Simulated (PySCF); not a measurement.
## Atomic calculation for P²⁺

- system: P²⁺, configuration 1s2 2s2 2p6 3s2 3p1, multiplicity 2.
- method: unrestricted PW91, aug-cc-pCVQZ-DK, spin-free X2C-1e, Gaussian nucleus (PySCF)

### The input
```python
from pyscf import gto, scf, dft, mp, cc
import basis_set_exchange as bse
mol = gto.M(atom="P 0 0 0", charge=2, spin=1, symmetry="D2h",
            basis=gto.basis.parse(bse.get_basis("aug-cc-pCVQZ-DK", elements=["P"], fmt="nwchem")),
            nucmod="G")
mf = dft.UKS(mol, xc="PW91,PW91").sfx2c1e()
mf.irrep_nelec = {'Ag': (3, 3), 'B1u': (1, 1), 'B2u': (2, 1), 'B3u': (1, 1)}
mf.kernel()
```

The script is an equivalent of what the driver set up; the driver started from orbitals of its own, so the log can be shorter than this script's would be, and it computed the properties (radii, ⟨L²⟩, response) afterwards. It held the occupations shell by shell, which the script's counts by irreducible representation don't always enforce.

### Log (extracts)
```
damping factor = 0
level_shift factor = 0
DIIS = <class 'pyscf.scf.diis.CDIIS'>
diis_start_cycle = 1
diis_space = 10
diis_damp = 0
SCF conv_tol = 1e-09
SCF conv_tol_grad = None
number electrons alpha = 7  beta = 6
XC functionals = PW91,PW91
    J. P. Perdew. In P. Ziesche and H. Eschrig, editors, Proceedings of the 75. WE-Heraeus-Seminar and 21st Annual International Symposium on Electronic Structure of Solids, 11. Berlin, 1991. Akademie Verlag.
    J. P. Perdew, J. A. Chevary, S. H. Vosko, K. A. Jackson, M. R. Pederson, D. J. Singh, and C. Fiolhais.,  Phys. Rev. B 46, 6671 (1992)
    J. P. Perdew, J. A. Chevary, S. H. Vosko, K. A. Jackson, M. R. Pederson, D. J. Singh, and C. Fiolhais.,  Phys. Rev. B 48, 4978 (1993)
    J. P. Perdew. In P. Ziesche and H. Eschrig, editors, Proceedings of the 75. WE-Heraeus-Seminar and 21st Annual International Symposium on Electronic Structure of Solids, 11. Berlin, 1991. Akademie Verlag.
    J. P. Perdew, J. A. Chevary, S. H. Vosko, K. A. Jackson, M. R. Pederson, D. J. Singh, and C. Fiolhais.,  Phys. Rev. B 46, 6671 (1992)
    J. P. Perdew, J. A. Chevary, S. H. Vosko, K. A. Jackson, M. R. Pederson, D. J. Singh, and C. Fiolhais.,  Phys. Rev. B 48, 4978 (1993)
cycle= 1 E= -340.970450816558  delta_E= -0.0111  |g|= 0.0125  |ddm|= 0.915
cycle= 2 E= -340.970511208603  delta_E= -6.04e-05  |g|= 0.00296  |ddm|= 0.0493
cycle= 3 E= -340.970513160582  delta_E= -1.95e-06  |g|= 0.000982  |ddm|= 0.0178
cycle= 4 E= -340.970513305311  delta_E= -1.45e-07  |g|= 9.62e-05  |ddm|= 0.00455
cycle= 5 E= -340.970513309711  delta_E= -4.4e-09  |g|= 1.28e-05  |ddm|= 0.000928
cycle= 6 E= -340.970513309741  delta_E= -2.97e-11  |g|= 6.88e-07  |ddm|= 9.13e-05
converged SCF energy = -340.970513309741  <S^2> = 0.75378001  2S+1 = 2.0037764
```

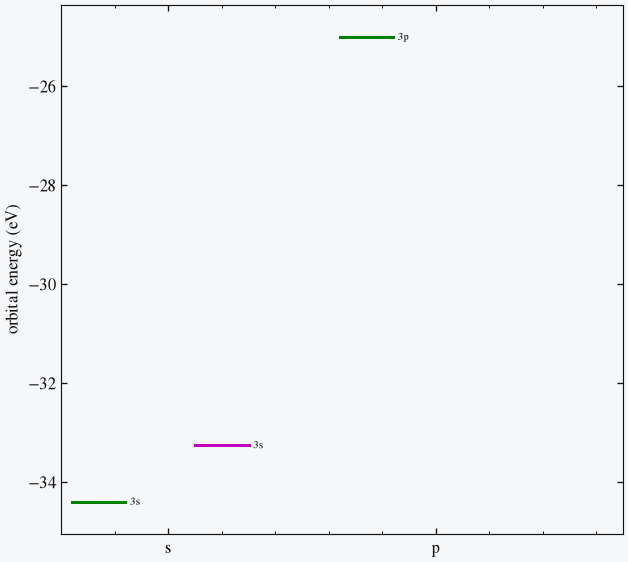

Fig. 1: Orbital energies of the mean field, from the top down to −34.4 eV, by angular momentum, α spin at the left of each column and β at the right; ×n counts the orbitals under one label. The highest filled orbital is 3p α at −25.0 eV, the lowest empty one p α at −24.6 eV.

### Key numbers

- outcome: converged
- total energy: −340.970513 hartree
- ⟨S²⟩: 0.754
- ⟨L²⟩: 2.01
- SCF iterations: 6
- hardware: 1 CPU thread, shared host
- CPU time: 0.77 s (integrals apart)
